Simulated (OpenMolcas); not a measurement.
## Single-point calculation, with input and output: PF$_{3}$ (part 1 of 2)

PF$_{3}$, computed with RI-MP2/ANO-L-VTZP, RHF (OpenMolcas 26.06).

The geometry comes from this level: PBE0-D4/def2-TZVP.

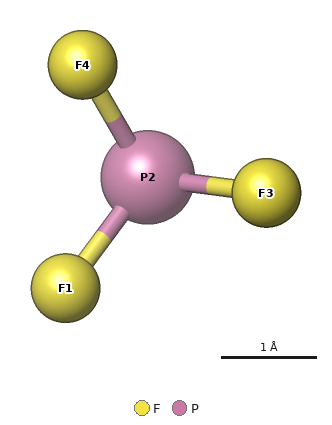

The structure (ball-and-stick view, seen on its broad side; atoms are numbered from 1 in the order of the input).

Summary

```tsv
quantity	value
outcome	converged
total energy	−640.219662 hartree
SCF energy	−639.331361 hartree
MP2 energy	−640.219662 hartree
correlation energy	−0.888301 hartree
basis functions	124
HOMO of the SCF reference	−12.67 eV
LUMO of the SCF reference	2.11 eV
hardware	1 thread of Arm Neoverse V1, 24 GiB of memory available, shared host
wall time	11 s
peak memory	0.22 GiB
```

Remarks

Settings chosen away from the usual ones: iter set to 100 (from default).

Input file
```
* F3P RI-MP2
>>> EXPORT MOLCAS_PRINT=2
&GATEWAY
COORD
4
angstrom
F        0.834400      -0.663200       0.874500
P       -0.297500       0.314600       0.392300
F       -1.061900      -0.696500      -0.536900
F        0.525000       1.045200      -0.730000
BASIS
ANO-L-VTZP
GROUP
NoSym
RICD
&SEWARD
&SCF
ITERATIONS
100
PRORBITALS
1 2
&MBPT2
FROZEN
8
```

Launch command:
```bash
export MOLCAS_MEM=1860
pymolcas calc.inp > calc.log
```

Log
```
--- Start Module: gateway ---

                                              &GATEWAY

                       available to each process: 1.9 GB of memory, 1 thread

++    Symmetry information:
      ---------------------

                    Character Table for C1

                             E
                    a        1  x, y, xy, Rz, z, xz, Ry, yz, Rx, I
--

++    Basis set information:
      ----------------------

      Basis set label: F.ANO-L...4S3P2D1F.

      Electronic valence basis set:
      ------------------
      Associated Effective Charge   9.000000 au
      Associated Actual Charge      9.000000 au
      Nuclear Model: Point charge

      Shell  nPrim  nBasis  Cartesian Spherical Contaminant
         s      14       4        X
         p       9       3        X
         d       4       2                 X
         f       3       1                 X

      Basis set label: P.ANO-L...5S4P2D1F.

      Electronic valence basis set:
      ------------------
      Associated Effective Charge  15.000000 au
      Associated Actual Charge     15.000000 au
      Nuclear Model: Point charge

      Shell  nPrim  nBasis  Cartesian Spherical Contaminant
         s      17       5        X
         p      12       4        X
         d       5       2                 X
         f       4       1                 X

      Basis set label: F.ANO-L...4S3P2D1F.

      Electronic valence basis set:
      ------------------
      Associated Effective Charge   9.000000 au
      Associated Actual Charge      9.000000 au
      Nuclear Model: Point charge

      Shell  nPrim  nBasis  Cartesian Spherical Contaminant
         s      14       4        X
         p       9       3        X
         d       4       2                 X
         f       3       1                 X
--

++    Molecular structure info:
      -------------------------

                    ************************************************
                    **** Cartesian Coordinates / bohr, angstrom ****
                    ************************************************

     Center  Label                x              y              z                     x              y              z
        1      F1               1.576787      -1.253266       1.652565              0.834400      -0.663200       0.874500
        2      P2              -0.562194       0.594508       0.741340             -0.297500       0.314600       0.392300
        3      F3              -2.006700      -1.316194      -1.014594             -1.061900      -0.696500      -0.536900
        4      F4               0.992106       1.975142      -1.379500              0.525000       1.045200      -0.730000

                    ***************************************
                    *    InterNuclear Distances / bohr    *
                    ***************************************

               1 F1            2 P2            3 F3            4 F4
    1 F1       0.000000
    2 P2       2.969822        0.000000
    3 F3       4.467559        2.969964        0.000000
    4 F4       4.467426        2.969841        4.467537        0.000000

                    *******************************************
                    *    InterNuclear Distances / angstrom    *
                    *******************************************

               1 F1            2 P2            3 F3            4 F4
    1 F1       0.000000
    2 P2       1.571562        0.000000
    3 F3       2.364130        1.571637        0.000000
    4 F4       2.364060        1.571572        2.364119        0.000000

                    **************************************
                    *    Valence Bond Angles / degree    *
                    **************************************
                          Atom centers                 Phi
                      1 F1       2 P2       3 F3        97.55
                      1 F1       2 P2       4 F4        97.55
                      3 F3       2 P2       4 F4        97.55
--

            Nuclear Potential Energy            190.76209246 au

--- Stop Module: gateway /rc=_RC_ALL_IS_WELL_ ---
--- Module gateway spent 1 second ---

--- Start Module: seward ---

                                              &SEWARD

                       available to each process: 1.9 GB of memory, 1 thread

               SEWARD will generate:
                  Multipole Moment integrals up to order  2
                  Kinetic Energy integrals
                  Nuclear Attraction integrals (point charge)
                  One-Electron Hamiltonian integrals
                  Velocity integrals
                  Orbital angular momentum around ( -0.0765   0.0810   0.1009 )
                  Velocity quadrupole around ( -0.0765   0.0810   0.1009 )
                  RI decomposed two-electron repulsion integrals stored Cholesky style
                   - acCD auxiliary basis
                   - CD Threshold:   1.00E-04

                   Integrals are discarded if absolute value <: 1.00E-14
                   Integral cutoff threshold is set to       <: 1.00E-16

            Nuclear Potential Energy            190.76209246 au

      Basis set specifications :
      Symmetry species         a
      Basis functions          124

--- Stop Module: seward /rc=_RC_ALL_IS_WELL_ ---
--- Module seward spent 4 seconds ---

--- Start Module: scf ---

                                                &SCF

                       available to each process: 1.9 GB of memory, 1 thread

++    Input section:
      --------------

      Header of the integral files:

      Cartesian coordinates in angstrom:
      -----------------------------------------------------
      No.  Label        X            Y            Z
      -----------------------------------------------------
       1   F1         0.83440000  -0.66320000   0.87450000
       2   P2        -0.29750000   0.31460000   0.39230000
       3   F3        -1.06190000  -0.69650000  -0.53690000
       4   F4         0.52500000   1.04520000  -0.73000000
      -----------------------------------------------------
      Nuclear repulsion energy =  190.76209246
--

++    Orbital specifications:
      -----------------------

      Symmetry species               1
                                     a
      Frozen orbitals                0
      Occupied orbitals             21
      Secondary orbitals           103
      Deleted orbitals               0
      Total number of orbitals     124
      Number of basis functions    124
--

      Molecular charge                           0.000

++    Optimization specifications:
      ----------------------------

      SCF Algorithm: LK-RI/DF
      LK screening threshold:                     4.50E-02
      Local-Exchange (LK) algorithm.
       - the density matrix is decomposed
      The actual AO density is used
      Number of density matrices in core                 5
      Maximum number of NDDO SCF iterations            100
      Maximum number of HF SCF iterations              100
      Threshold for SCF energy change             1.00E-09
      Threshold for density matrix                1.00E-04
      Threshold for Fock matrix                   1.50E-04
      Threshold for linear dependence             1.00E-09
      Threshold at which DIIS is turned on        1.50E-01
      Maximum depth in the DIIS procedure                5
      Maximum depth in the BFGS Hessian update          30
      Threshold at which QNR/C2DIIS is turned on  7.50E-02
      Threshold for Norm(delta) (QNR/C2DIIS)      1.00E-03
      All orbitals punched on: SCFORB
--

      Input vectors read from INPORB
      Orbital file label: *Guess orbitals

++ Convergence information
                                   SCF        iterations: Energy and convergence statistics

Iter     Tot. SCF        One-elec.       Two-elec.     Energy      Max Dij or  Max Fij      DNorm      TNorm      AccCon     Time
         Energy          Energy          Energy        Change      Delta Norm                                                in Sec.
   1  -638.776839458 -1266.888528274   437.349596361   0.00E+00    1.82E-01*   1.64E-01*    9.51E+00   1.95E+02   None         0.
   2  -639.235599565 -1267.881385362   437.883693342  -4.59E-01*   1.19E-01*   6.94E-02*    9.49E+00   1.96E+02   EDIIS        0.
   3  -639.297769952 -1270.225413354   440.165550946  -6.22E-02*   2.79E-02*   3.31E-02*    9.36E+00   1.96E+02   c2DIIS       0.
   4  -639.330775992 -1268.785696773   438.692828326  -3.30E-02*   1.30E-02*   4.35E-03*    9.41E+00   1.96E+02   QNRc2DIIS    0.
   5  -639.331268730 -1268.922211720   438.828850535  -4.93E-04*   8.74E-03*   2.27E-03*    9.42E+00   1.96E+02   QNRc2DIIS    0.
   6  -639.331355848 -1268.860942215   438.767493912  -8.71E-05*   1.24E-03*   5.44E-04*    9.42E+00   1.96E+02   QNRc2DIIS    0.
   7  -639.331359693 -1268.878244622   438.784792474  -3.85E-06*   5.45E-04    2.39E-04*    9.42E+00   1.96E+02   QNRc2DIIS    0.
   8  -639.331360490 -1268.876904845   438.783451899  -7.97E-07*   9.10E-05    2.76E-05     9.42E+00   1.96E+02   QNRc2DIIS    0.
   9  -639.331360511 -1268.875501157   438.782048190  -2.11E-08*   1.60E-05    4.67E-06     9.42E+00   1.96E+02   QNRc2DIIS    0.
  10  -639.331360512 -1268.875551689   438.782098722  -5.88E-10    3.72E-06    9.38E-07     9.42E+00   1.96E+02   QNRc2DIIS    0.

       Convergence after  10 Iterations
--

 *****************************************************************************************************************************
 *                                             SCF/KS-DFT Program, Final results                                             *
 *                                                       Final Results                                                       *
 *****************************************************************************************************************************

::    Total SCF energy                               -639.3313605117
      One-electron energy                           -1268.8755516891
      Two-electron energy                             438.7820987222
      Nuclear repulsion energy                        190.7620924553
      Kinetic energy (interpolated)                   639.0010742825
      Virial theorem                                    1.0005168790
      Total spin, S(S+1)                                0.0000000000
      Total spin, S                                     0.0000000000
      Max non-diagonal density matrix element           0.0000039585
      Max non-diagonal Fock matrix element              0.0000002987

      All orbitals with orbital energies smaller than  E(LUMO)+0.5 are printed

++    Molecular orbitals:
      -------------------

      Title: SCF orbitals

      Molecular orbitals for symmetry species 1: a

      Basis set list:
        1 F1     1s                 26 F1     4f1-               51 P2     4d1-               76 F3     3pz               101 F4     4px
        2 F1     2s                 27 F1     4f0                52 P2     3d0                77 F3     4pz               102 F4     2py
        3 F1     3s                 28 F1     4f1+               53 P2     4d0                78 F3     3d2-              103 F4     3py
        4 F1     4s                 29 F1     4f2+               54 P2     3d1+               79 F3     4d2-              104 F4     4py
        5 F1     2px                30 F1     4f3+               55 P2     4d1+               80 F3     3d1-              105 F4     2pz
        6 F1     3px                31 P2     1s                 56 P2     3d2+               81 F3     4d1-              106 F4     3pz
        7 F1     4px                32 P2     2s                 57 P2     4d2+               82 F3     3d0               107 F4     4pz
        8 F1     2py                33 P2     3s                 58 P2     4f3-               83 F3     4d0               108 F4     3d2-
        9 F1     3py                34 P2     4s                 59 P2     4f2-               84 F3     3d1+              109 F4     4d2-
       10 F1     4py                35 P2     5s                 60 P2     4f1-               85 F3     4d1+              110 F4     3d1-
       11 F1     2pz                36 P2     2px                61 P2     4f0                86 F3     3d2+              111 F4     4d1-
       12 F1     3pz                37 P2     3px                62 P2     4f1+               87 F3     4d2+              112 F4     3d0
       13 F1     4pz                38 P2     4px                63 P2     4f2+               88 F3     4f3-              113 F4     4d0
       14 F1     3d2-               39 P2     5px                64 P2     4f3+               89 F3     4f2-              114 F4     3d1+
       15 F1     4d2-               40 P2     2py                65 F3     1s                 90 F3     4f1-              115 F4     4d1+
       16 F1     3d1-               41 P2     3py                66 F3     2s                 91 F3     4f0               116 F4     3d2+
       17 F1     4d1-               42 P2     4py                67 F3     3s                 92 F3     4f1+              117 F4     4d2+
       18 F1     3d0                43 P2     5py                68 F3     4s                 93 F3     4f2+              118 F4     4f3-
       19 F1     4d0                44 P2     2pz                69 F3     2px                94 F3     4f3+              119 F4     4f2-
       20 F1     3d1+               45 P2     3pz                70 F3     3px                95 F4     1s                120 F4     4f1-
       21 F1     4d1+               46 P2     4pz                71 F3     4px                96 F4     2s                121 F4     4f0
       22 F1     3d2+               47 P2     5pz                72 F3     2py                97 F4     3s                122 F4     4f1+
       23 F1     4d2+               48 P2     3d2-               73 F3     3py                98 F4     4s                123 F4     4f2+
       24 F1     4f3-               49 P2     4d2-               74 F3     4py                99 F4     2px               124 F4     4f3+
       25 F1     4f2-               50 P2     3d1-               75 F3     2pz               100 F4     3px

  Index Energy  Occupation Coefficients ...

    1  -80.1313    2.0000         31 P2     1s     ( 1.000),

    2  -26.3437    2.0000          1 F1     1s     (-0.832),    95 F4     1s     ( 0.550),

    3  -26.3437    2.0000          1 F1     1s     ( 0.468),    65 F3     1s     (-0.447),    95 F4     1s     ( 0.762),

    4  -26.3436    2.0000         65 F3     1s     ( 0.892),

    5   -7.6527    2.0000         32 P2     2s     ( 1.001),

    6   -5.5461    2.0000         40 P2     2py    (-0.688),    44 P2     2pz    ( 0.700),

    7   -5.5461    2.0000         36 P2     2px    ( 0.839),    40 P2     2py    ( 0.488),
```
